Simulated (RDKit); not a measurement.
# One shape, several levels: SiPH5SO (SMILES O[SiH](P)S)

We compute a comparison of 3 runs (MMFF94, UFF, extended Hückel) of SiPH5SO. 

The calculation is run with RDKit 2026.09.1.

### Step 1. The structure to begin with

The species is SiPH5SO (9 atoms), meant as a singlet with charge 0. SMILES: `O[SiH](P)S`. The shape is that of a GFN2-xTB optimisation. This is one conformer, not always the lowest.

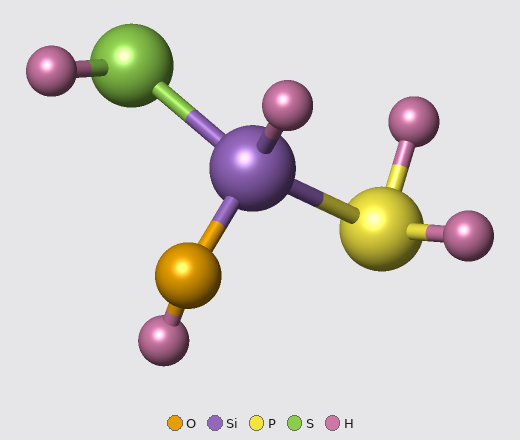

The structure, seen from a chosen angle (oxygen amber, silicon purple, phosphorus yellow, sulfur green, hydrogen pink).

### Step 2. A single-point energy at MMFF94 (run 1)

mol.sdf reads:

```

     RDKit          3D

  9  8  0  0  0  0  0  0  0  0999 V2000
   -1.5191    0.7402    0.4554 O   0  0  0  0  0  0  0  0  0  0  0  0
    0.0002    0.1815    0.3336 Si  0  0  1  0  0  4  0  0  0  0  0  0
    0.0386   -1.7265   -0.8338 P   0  0  0  0  0  0  0  0  0  0  0  0
    1.2263    1.6023   -0.7457 S   0  0  0  0  0  0  0  0  0  0  0  0
   -2.1360    0.7358   -0.2733 H   0  0  0  0  0  0  0  0  0  0  0  0
    0.4027    0.2001    1.7313 H   0  0  0  0  0  0  0  0  0  0  0  0
   -0.1494   -2.5296    0.2774 H   0  0  0  0  0  0  0  0  0  0  0  0
    1.4125   -1.8711   -0.8024 H   0  0  0  0  0  0  0  0  0  0  0  0
    0.7243    2.6673   -0.1424 H   0  0  0  0  0  0  0  0  0  0  0  0
  2  1  1  0
  3  2  1  0
  4  2  1  0
  5  1  1  0
  2  6  1  1
  7  3  1  0
  8  3  1  0
  9  4  1  0
M  END
$$$$
```

ff.py reads:

```python
import json
import numpy as np
from rdkit import Chem
from rdkit.Chem import AllChem

m = Chem.MolFromMolFile("mol.sdf", removeHs=False)
symbols = [a.GetSymbol() for a in m.GetAtoms()]
start = m.GetConformer().GetPositions().copy()

props = AllChem.MMFFGetMoleculeProperties(m, mmffVariant="MMFF94")
ff = AllChem.MMFFGetMoleculeForceField(m, props)
e = ff.CalcEnergy()
g = np.array(ff.CalcGrad()).reshape(-1, 3)
print(f"MMFF94 energy {e:.5f} kcal/mol, gradient norm {np.linalg.norm(g):.4f} kcal/mol/angstrom")
print("atom  type  charge   gradient")
for i, a in enumerate(symbols):
    print(f"{a:<2}{i + 1:<3} {props.GetMMFFAtomType(i):4d} {props.GetMMFFPartialCharge(i):8.4f}  " + " ".join(f"{c:9.4f}" for c in g[i]))
names = ["Bond", "Angle", "StretchBend", "Oop", "Torsion", "VdW", "Ele"]
terms = []
for name in names:
    for other in names:
        getattr(props, f"SetMMFF{other}Term")(other == name)
    terms.append(AllChem.MMFFGetMoleculeForceField(m, props).CalcEnergy())
    print(f"{name:<12} {terms[-1]:11.5f} kcal/mol")
json.dump(dict(symbols=symbols, start=start.tolist(), energy=e, gradient=g.tolist(), charges_other=[props.GetMMFFPartialCharge(i) for i in range(len(symbols))], atom_types=[str(props.GetMMFFAtomType(i)) for i in range(len(symbols))], energy_term_names=names, energy_terms=terms), open("results.json", "w"))
```

Run with:

```sh
$ python ff.py
```

The program printed:

```text
MMFF94 energy -47.96669 kcal/mol, gradient norm 51.4262 kcal/mol/angstrom
atom  type  charge   gradient
O 1      6  -0.6974    11.1999  -10.2503  -12.3273
Si2     19   1.0634   -13.6819    0.6312   14.0441
P 3     26  -0.4280    12.6708  -18.8322   -1.3291
S 4     15  -0.5100     6.3563   12.9448   -0.0990
H 5     21   0.4000     3.7461    3.7915   18.4626
H 6      5  -0.2000   -11.7909    8.5178   -5.3967
H 7     71   0.0960     3.7104    9.8892   -9.6977
H 8     71   0.0960   -15.0847    1.8767    1.1198
H 9     71   0.1800     2.8739   -8.5687   -4.7768
Bond             1.45761 kcal/mol
Angle            2.74814 kcal/mol
StretchBend     -0.11367 kcal/mol
Oop              0.00000 kcal/mol
Torsion          0.62160 kcal/mol
VdW             -0.12426 kcal/mol
Ele            -52.55611 kcal/mol
```

Wall time 0.14 s (1 thread of Intel Xeon 6975P-C (Granite Rapids), shared host).

### Step 3. A single-point energy at UFF (run 2)

mol.xyz reads:

```xyz
9

O     -1.519080     0.740160     0.455370
Si     0.000200     0.181540     0.333580
P      0.038580    -1.726510    -0.833840
S      1.226310     1.602270    -0.745720
H     -2.136050     0.735790    -0.273280
H      0.402660     0.200090     1.731320
H     -0.149380    -2.529570     0.277370
H      1.412470    -1.871060    -0.802360
H      0.724290     2.667290    -0.142430
```

run.py reads:

```python
import json
import numpy as np
from rdkit import Chem
from rdkit.Chem import AllChem
from rdkit.Chem import rdDetermineBonds

m = Chem.MolFromXYZFile("mol.xyz")
rdDetermineBonds.DetermineBonds(m, charge=0)
print("perceived SMILES:", Chem.MolToSmiles(Chem.RemoveHs(m)))
symbols = [a.GetSymbol() for a in m.GetAtoms()]
start = m.GetConformer().GetPositions().copy()

ff = AllChem.UFFGetMoleculeForceField(m)
e = ff.CalcEnergy()
g = np.array(ff.CalcGrad()).reshape(-1, 3)
print(f"UFF energy {e:.5f} kcal/mol, gradient norm {np.linalg.norm(g):.4f} kcal/mol/angstrom")
json.dump(dict(symbols=symbols, start=start.tolist(), energy=e, gradient=g.tolist()), open("results.json", "w"))
```

Run with:

```sh
$ python run.py
```

The program printed:

```text
perceived SMILES: O[Si@@H](P)S
UFF energy 16.25684 kcal/mol, gradient norm 154.8061 kcal/mol/angstrom
```

Wall time 0.14 s (1 thread of Intel Xeon 6975P-C (Granite Rapids), shared host).

### Step 4. The charge distribution at extended Hückel (run 3)

mol.xyz is that of step 3.

job.py reads:

```python
# eht eht with RDKit
import json
import numpy as np
from rdkit import Chem
from rdkit.Chem import AllChem
from rdkit.Chem import rdDetermineBonds
from rdkit.Chem import rdEHTTools

molecule = Chem.MolFromXYZFile("mol.xyz")
symbols = [a.GetSymbol() for a in molecule.GetAtoms()]
start = molecule.GetConformer().GetPositions().copy()

ok, res = rdEHTTools.RunMol(molecule, keepOverlapAndHamiltonianMatrices=True)
if not ok:
    raise RuntimeError("the extended Hueckel run failed")
eps = np.array(res.GetOrbitalEnergies())
nel = res.numElectrons
homo = (nel + 1) // 2 - 1
print(f"{res.numOrbitals} orbitals, {nel} valence electrons, sum of one-electron energies {res.totalEnergy:.4f} eV")
for i in range(max(0, homo - 8), min(len(eps), homo + 6)):
    print(f"{i + 1:4d} {eps[i]:10.4f} eV", "(HOMO)" if i == homo else "(LUMO)" if i == homo + 1 else "")
q = np.array(res.GetAtomicCharges())
print("Mulliken charges:", " ".join(f"{a}{i + 1}={c:+.3f}" for i, (a, c) in enumerate(zip(symbols, q))))
op = res.GetReducedOverlapPopulationMatrix()
pairs = [(k, i, op[i * (i + 1) // 2 + k]) for i in range(len(symbols)) for k in range(i) if abs(op[i * (i + 1) // 2 + k]) > 0.1]
print("reduced overlap populations above 0.1")
for k, i, p in pairs:
    print(f"  {symbols[k]}{k + 1}-{symbols[i]}{i + 1} {p:7.3f}")
json.dump(dict(symbols=symbols, start=start.tolist(), energy=res.totalEnergy * 23.060548, homo=eps[homo], lumo=eps[homo + 1] if homo + 1 < len(eps) else None, orbital_energies=eps.round(4).tolist(), charges_mulliken=q.tolist(), bond_orders=[[k + 1, i + 1, round(p, 4)] for k, i, p in pairs], nel=nel), open("results.json", "w"))
```

Run with:

```sh
$ python job.py
```

The program printed:

```text
!!! Warning !!! Distance between atoms 5 and 1 (0.954778 A) is suspicious.
21 orbitals, 26 valence electrons, sum of one-electron energies -452.9960 eV
   5   -17.3791 eV
   6   -16.5048 eV
   7   -15.8619 eV
   8   -14.9597 eV
   9   -14.7432 eV
  10   -14.1340 eV
  11   -13.4962 eV
  12   -11.7625 eV
  13   -10.9718 eV (HOMO)
  14     0.5916 eV (LUMO)
  15     1.1435 eV
  16     3.3632 eV
  17     7.5159 eV
  18    11.4971 eV
Mulliken charges: O1=-1.037 Si2=+1.399 P3=-0.434 S4=-0.254 H5=+0.422 H6=-0.275 H7=+0.098 H8=+0.103 H9=-0.022
reduced overlap populations above 0.1
  O1-Si2   0.471
  Si2-P3   0.819
  Si2-S4   0.697
  O1-H5   0.622
  Si2-H6   0.723
  P3-H7   0.783
  P3-H8   0.790
  S4-H9   0.728
```

Wall time 0.14 s (1 thread of Intel Xeon 6975P-C (Granite Rapids), shared host).

Atomic charges (e):

```tsv
atom	Mulliken
O1	-1.037
Si2	+1.399
P3	-0.434
S4	-0.254
H5	+0.422
H6	-0.275
H7	+0.098
H8	+0.103
H9	-0.022
```

### Step 5. All runs side by side

```tsv
run	level	task	energy (Eh)	largest force (eV/Å)	wall time
1	MMFF94	energy	-0.076440	0.986	0.14 s
2	UFF	energy	0.025907	4.260	0.14 s
3	extended Hückel	properties	-16.647297	–	0.14 s
```

### Step 6. What came out

| quantity | value |
| --- | --- |
| run 3: sum of orbital energies | -16.64730 Eh |
| run 3: HOMO energy | -10.97 eV |
| run 3: LUMO energy | 0.59 eV |
| run 3: HOMO–LUMO gap | 11.56 eV |

In words: Force-field and semi-empirical energies have zeros of their own, so their totals don't compare. All runs together took 0.42 s, the longest 0.14 s.
